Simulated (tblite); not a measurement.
# Geometry relaxation, with input and output: C5H6FNSi

System: C5H6FNSi.
Method: GFN2-xTB geometry optimisation, gas phase (tblite 0.8.0).

It belongs to a series of runs on one base structure; here: constitutional isomer.

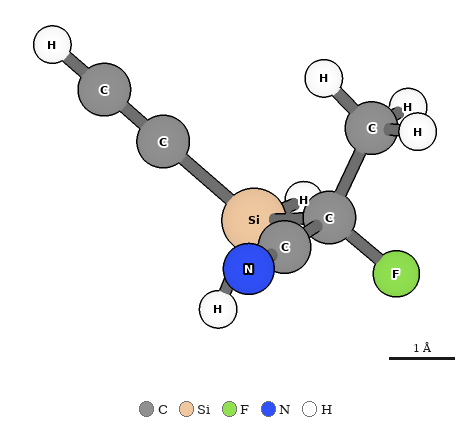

The structure as given in the input (ball-and-stick view, seen at a tilt). Bond lengths as drawn: C–C 1.21 to 1.55 Å, C–F 1.38 Å, C–H 1.06 to 1.10 Å, C–N 1.16 Å, C–Si 1.86 to 1.89 Å and H–Si 1.49 Å.

## Input
```
{"job": {"kind": "relax", "xc": "GFN2-xTB", "basis": "xTB"}, "charge": 0, "multiplicity": 1}
C      3.015500     0.273600     0.676200
C      2.068100    -0.017000    -0.026300
Si     0.618500    -0.485700    -1.100400
C     -1.032700     0.081300    -0.385500
C     -1.337600    -0.483200     1.022000
F     -2.025300    -0.393000    -1.210800
C     -1.111100     1.548600    -0.366900
N     -1.168200     2.710000    -0.328700
H      3.844700     0.540700     1.288600
H      0.605000    -1.964400    -1.253200
H      0.812600     0.080200    -2.466900
H     -0.615900    -0.147400     1.766900
H     -2.338700    -0.165700     1.355900
H     -1.335700    -1.578500     1.007000
```

The first line tells a small driver script what to run in tblite; the rest is the geometry in Å.

Machine: 1 CPU thread, shared host.

Command:
```bash
OMP_NUM_THREADS=1 python <driver script> task.json out
```

## What the program printed
```
step      E/eV     max force
  0    -626.29063    2.516
  1    -626.25940    6.835
  2    -626.41846    0.652
  3    -626.41874    1.547
  4    -626.43251    0.352
  5    -626.43911    0.293
  6    -626.44446    0.332
  7    -626.44740    0.162
  8    -626.44982    0.168
  9    -626.45184    0.189
 10    -626.45357    0.175
 11    -626.45493    0.099
 12    -626.45592    0.072
 13    -626.45653    0.072
 14    -626.45693    0.057
 15    -626.45727    0.052
 16    -626.45763    0.061
 17    -626.45802    0.058
 18    -626.45843    0.054
 19    -626.45885    0.054
 20    -626.45932    0.054
 21    -626.45979    0.067
 22    -626.46023    0.062
 23    -626.46062    0.058
 24    -626.46097    0.043
 25    -626.46130    0.054
 26    -626.46166    0.060
 27    -626.46215    0.081
 28    -626.46289    0.091
 29    -626.46389    0.087
 30    -626.46489    0.093
 31    -626.46563    0.072
 32    -626.46619    0.075
 33    -626.46667    0.076
 34    -626.46712    0.069
 35    -626.46742    0.054
 36    -626.46757    0.028
 37    -626.46768    0.033
 38    -626.46782    0.039
 39    -626.46797    0.040
 40    -626.46811    0.025
 41    -626.46822    0.026
 42    -626.46833    0.028
 43    -626.46844    0.036
 44    -626.46854    0.028
 45    -626.46861    0.021
 46    -626.46866    0.018
 47    -626.46872    0.028
 48    -626.46877    0.028
 49    -626.46881    0.016
 50    -626.46884    0.015
 51    -626.46886    0.013
 52    -626.46888    0.015
 53    -626.46889    0.012
 54    -626.46890    0.009
```

## Trajectory as extended XYZ (Å, eV, eV/Å), 7 of the 55 frames kept, from step=0 to step=54
```
14
Properties=species:S:1:pos:R:3:forces:R:3 step=0 energy=-626.29063
C     3.0155    0.2736    0.6762   -0.6970  -0.1750  -0.4910
C     2.0681   -0.0170   -0.0263    0.4960   0.2890   0.6370
Si    0.6185   -0.4857   -1.1004    1.5750  -0.5880  -0.9620
C    -1.0327    0.0813   -0.3855   -0.5390   0.9340   1.3280
C    -1.3376   -0.4832    1.0220   -0.2130   0.1200   0.1240
F    -2.0253   -0.3930   -1.2108   -0.4130  -0.1780  -0.5750
C    -1.1111    1.5486   -0.3669   -0.1520   1.6560   0.2490
N    -1.1682    2.7100   -0.3287    0.1780  -2.5060  -0.1290
H     3.8447    0.5407    1.2886   -0.3480  -0.1340  -0.2860
H     0.6050   -1.9644   -1.2532   -0.1520   0.3290   0.2060
H     0.8126    0.0802   -2.4669   -0.1610  -0.0070   0.4700
H    -0.6159   -0.1474    1.7669    0.0360   0.0460  -0.2060
H    -2.3387   -0.1657    1.3559    0.3080  -0.0290  -0.2010
H    -1.3357   -1.5785    1.0070    0.0800   0.2420  -0.1640
14
Properties=species:S:1:pos:R:3:forces:R:3 step=9 energy=-626.45184
C     2.9955    0.2755    0.6679   -0.1640  -0.0330  -0.0870
C     2.0396   -0.0063   -0.0088    0.0900   0.0310   0.0740
Si    0.6640   -0.5071   -1.1365    0.0260  -0.0060   0.0000
C    -1.0266    0.0843   -0.3520   -0.0300  -0.0300  -0.0320
C    -1.3391   -0.4759    1.0290    0.0250  -0.0490   0.0030
F    -2.0083   -0.3867   -1.2416   -0.0010  -0.0410  -0.0330
C    -1.1131    1.5182   -0.3302    0.0740   0.0680  -0.0820
N    -1.1516    2.6611   -0.3403    0.0150   0.0800   0.0350
H     3.8190    0.5326    1.2716   -0.0260   0.0070  -0.0010
H     0.5756   -1.9678   -1.2120   -0.0430   0.0210   0.0370
H     0.7966    0.1198   -2.4518   -0.0360   0.0230   0.0560
H    -0.6000   -0.1295    1.7481   -0.0020  -0.0170  -0.0250
H    -2.3315   -0.1566    1.3528    0.0630  -0.0160  -0.0160
H    -1.3208   -1.5620    0.9816    0.0080  -0.0380   0.0700
14
Properties=species:S:1:pos:R:3:forces:R:3 step=18 energy=-626.45843
C     2.9757    0.2804    0.6735   -0.0430  -0.0070  -0.0210
C     2.0263   -0.0073   -0.0076    0.0320   0.0010   0.0240
Si    0.6578   -0.5124   -1.1381    0.0230   0.0040   0.0000
C    -1.0278    0.0821   -0.3632   -0.0290  -0.0200  -0.0030
C    -1.3265   -0.4798    1.0206   -0.0030  -0.0250   0.0210
F    -2.0047   -0.3933   -1.2543   -0.0330  -0.0230  -0.0030
C    -1.1032    1.5184   -0.3448    0.0440   0.0180   0.0250
N    -1.1214    2.6621   -0.3311    0.0100   0.0250  -0.0080
H     3.7986    0.5407    1.2762   -0.0250   0.0130   0.0130
H     0.5476   -1.9713   -1.1908   -0.0040   0.0070  -0.0160
H     0.7788    0.1417   -2.4383    0.0020  -0.0180  -0.0130
H    -0.5808   -0.1313    1.7306    0.0020   0.0400  -0.0040
H    -2.3160   -0.1638    1.3505    0.0120   0.0150   0.0250
H    -1.3051   -1.5667    0.9946    0.0130  -0.0280  -0.0400
14
Properties=species:S:1:pos:R:3:forces:R:3 step=27 energy=-626.46215
C     2.9440    0.2913    0.6881   -0.0320   0.0020  -0.0020
C     2.0124   -0.0173   -0.0081   -0.0070   0.0160   0.0060
Si    0.6474   -0.5164   -1.1466    0.0260  -0.0170  -0.0160
C    -1.0374    0.0799   -0.3705   -0.0170  -0.0040  -0.0080
C    -1.3105   -0.4840    1.0155    0.0090  -0.0040   0.0450
F    -2.0293   -0.3914   -1.2433   -0.0230   0.0010  -0.0390
C    -1.0855    1.5163   -0.3490    0.0190   0.0170   0.0300
N    -1.0623    2.6598   -0.3270   -0.0060   0.0420  -0.0140
H     3.7504    0.5687    1.3060   -0.0270  -0.0040  -0.0050
H     0.5234   -1.9725   -1.2015    0.0100  -0.0300  -0.0150
H     0.7712    0.1326   -2.4478    0.0120   0.0000  -0.0260
H    -0.5565   -0.1184    1.7057    0.0570  -0.0120   0.0570
H    -2.2925   -0.1790    1.3743   -0.0340   0.0150  -0.0280
H    -1.2756   -1.5703    0.9821    0.0120  -0.0210   0.0160
14
Properties=species:S:1:pos:R:3:forces:R:3 step=36 energy=-626.46757
C     2.8614    0.3130    0.7107   -0.0100  -0.0030  -0.0020
C     1.9631   -0.0198   -0.0169    0.0270  -0.0040  -0.0070
Si    0.6298   -0.5377   -1.1832    0.0110  -0.0010   0.0050
C    -1.0329    0.0815   -0.3711    0.0050  -0.0070   0.0030
C    -1.2736   -0.4902    1.0207    0.0080   0.0030   0.0150
F    -2.0619   -0.3565   -1.2185    0.0000   0.0060   0.0030
C    -1.0416    1.5204   -0.3395    0.0120  -0.0100  -0.0180
N    -0.9835    2.6633   -0.3334   -0.0150  -0.0060   0.0150
H     3.6417    0.6083    1.3526   -0.0140   0.0030   0.0070
H     0.5078   -1.9949   -1.2420   -0.0010  -0.0020  -0.0030
H     0.7782    0.1056   -2.4855   -0.0190   0.0020  -0.0020
H    -0.5105   -0.1221    1.7015    0.0220   0.0150   0.0100
H    -2.2541   -0.1946    1.3927   -0.0060   0.0040  -0.0130
H    -1.2246   -1.5767    0.9897   -0.0200  -0.0020  -0.0140
14
Properties=species:S:1:pos:R:3:forces:R:3 step=45 energy=-626.46861
C     2.8447    0.3170    0.7178   -0.0040  -0.0040  -0.0080
C     1.9678   -0.0262   -0.0309    0.0050  -0.0010   0.0060
Si    0.6315   -0.5466   -1.1935    0.0030   0.0080   0.0080
C    -1.0235    0.0794   -0.3717   -0.0030   0.0030   0.0070
C    -1.2637   -0.4875    1.0218   -0.0020  -0.0070   0.0090
F    -2.0630   -0.3518   -1.2101    0.0170   0.0020  -0.0110
C    -1.0272    1.5182   -0.3386   -0.0180   0.0080  -0.0080
N    -0.9803    2.6615   -0.3254    0.0060  -0.0080   0.0060
H     3.6114    0.6197    1.3726   -0.0140  -0.0020  -0.0030
H     0.5057   -2.0035   -1.2522    0.0050   0.0030  -0.0040
H     0.7624    0.1027   -2.4946   -0.0010  -0.0060  -0.0070
H    -0.4983   -0.1227    1.7022    0.0090   0.0050   0.0000
H    -2.2438   -0.1866    1.3904    0.0000   0.0140   0.0060
H    -1.2243   -1.5740    0.9900   -0.0020  -0.0140   0.0000
14
Properties=species:S:1:pos:R:3:forces:R:3 step=54 energy=-626.46890
C     2.8377    0.3177    0.7194   -0.0010   0.0020   0.0040
C     1.9677   -0.0295   -0.0351   -0.0010   0.0060   0.0030
Si    0.6311   -0.5473   -1.1973    0.0050  -0.0010  -0.0010
C    -1.0214    0.0792   -0.3715    0.0020   0.0000  -0.0020
C    -1.2604   -0.4866    1.0230   -0.0020  -0.0020   0.0010
F    -2.0575   -0.3534   -1.2132   -0.0030   0.0010   0.0050
C    -1.0266    1.5180   -0.3374   -0.0030   0.0000  -0.0060
N    -0.9762    2.6610   -0.3203   -0.0010  -0.0020   0.0030
H     3.5964    0.6242    1.3813    0.0020  -0.0030  -0.0020
H     0.5069   -2.0040   -1.2576   -0.0010  -0.0030   0.0000
H     0.7559    0.0980   -2.5009    0.0020   0.0020  -0.0040
H    -0.4906   -0.1243    1.7000    0.0050  -0.0020  -0.0040
H    -2.2373   -0.1797    1.3955   -0.0020   0.0080   0.0040
H    -1.2265   -1.5735    0.9921   -0.0020  -0.0060  -0.0020
```

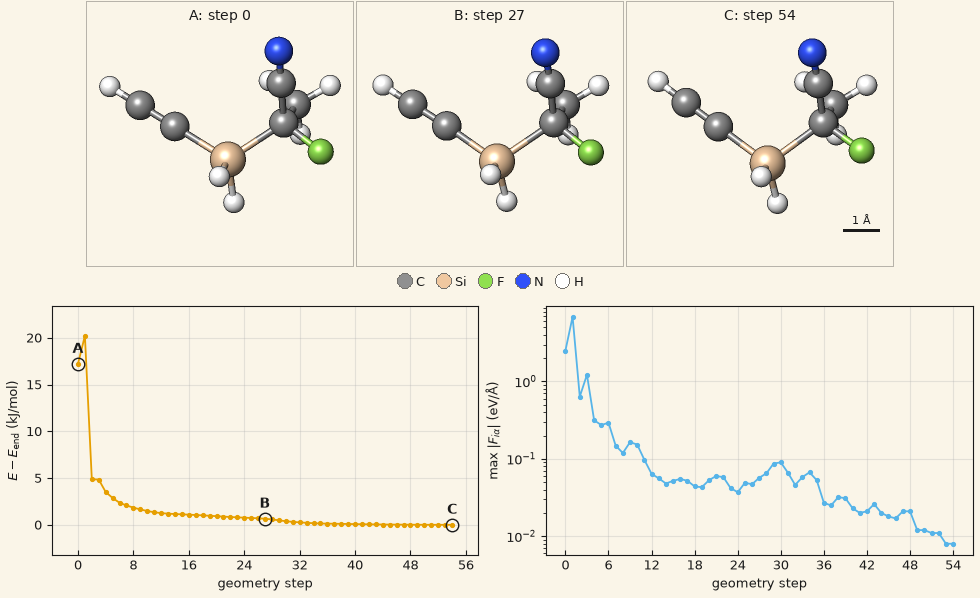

Frames of the relaxation (ball-and-stick view, seen at a tilt) above the curves, on which the letters mark them (steps are counted from 0).

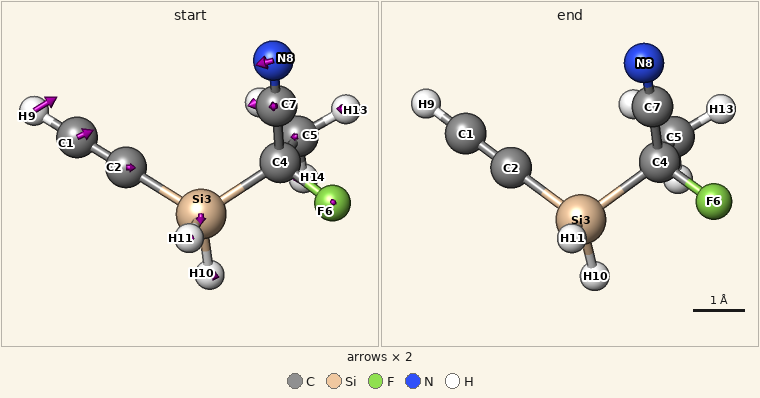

Before (left) and after (right) the relaxation, at one scale (ball-and-stick view, seen at a tilt). The pink arrows give the displacements, magnified 2 times. After 54 geometry steps the energy has fallen by 17.2 kJ/mol. Largest force component: 2.5 eV/Å at the start, 0.008 eV/Å at the end. H9 moves most after the best rigid fit: 0.28 Å. Largest moves by element: H 0.28 Å, N 0.20 Å, C 0.19 Å, Si 0.12 Å, F 0.05 Å. Among the contacts that change: Si3–C4 1.887 → 1.951 Å, C4–C7 1.470 → 1.439 Å, C4–F6 1.375 → 1.403 Å, Si3–H10 1.487 → 1.463 Å. Among the angles that change: C2–Si3–C4 112.8° → 104.9°, H10–Si3–H11 106.5° → 114.2°, C4–Si3–H10 109.3° → 105.4°. (Atoms are counted from 1 in the order of the input.)

## Key numbers

| quantity | value |
| --- | --- |
| outcome | converged |
| total energy | −626.4689 eV |
| wall time | 0.55 s |
| peak memory | 0.18 GiB |

Hardware used: one thread of Arm Neoverse N1. The machine was shared with other jobs.
